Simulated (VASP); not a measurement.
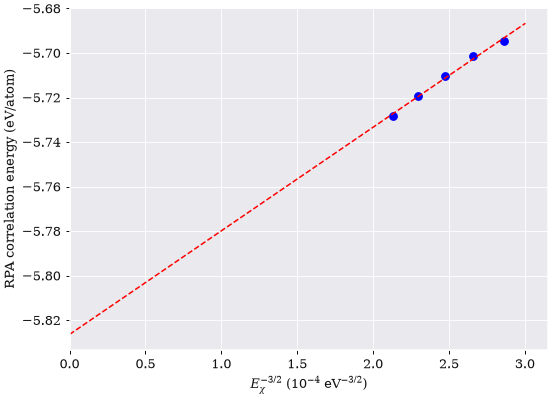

RPA correlation energy at response cutoffs from 230 to 280 eV.
System: Si (Fd-3m, 2 atoms in the cell).
Method: RPA total energy on PBE orbitals (quartic-scaling ACFDT), PAW potentials of the _GW family (VASP 6.6.1); cutoff 620 eV, response cutoff 280 eV, q → 0 term neglected, 2×2×2 k-mesh.

**What is the value at infinite cutoff, and how much is still missing at the largest one?**

About −5.84 eV per atom by a fit through all points (−5.85 from the last two alone), at the number of bands used. The largest cutoff gives −5.73, so about 110 meV per atom (1.8 %) is still missing. The error falls as the cutoff to the power −3/2, which is why the points lie on a line here.
